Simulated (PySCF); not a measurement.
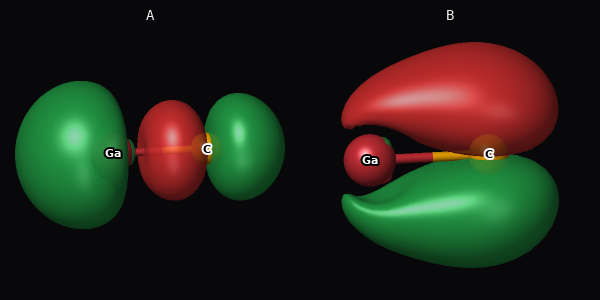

GaC (quartet). Two frontier α-spin orbitals, each drawn at the value that holds 80 % of its norm (green and red are the two phases), in no order; of a degenerate pair one member is drawn.

Theory: PBE0/cc-pVTZ(-PP), non-relativistic Hamiltonian with scalar-relativistic core potentials where named, at a bond length of 2.004 Å (PySCF).

Name the orbitals and rank them from lowest to highest energy.

Answer. Orbital B: π, occupied in this spin, −6.93 eV; mainly on C (85 %).
Orbital A: σ, occupied in this spin, −6.48 eV; shared between the atoms (Ga 55 %, C 45 %).
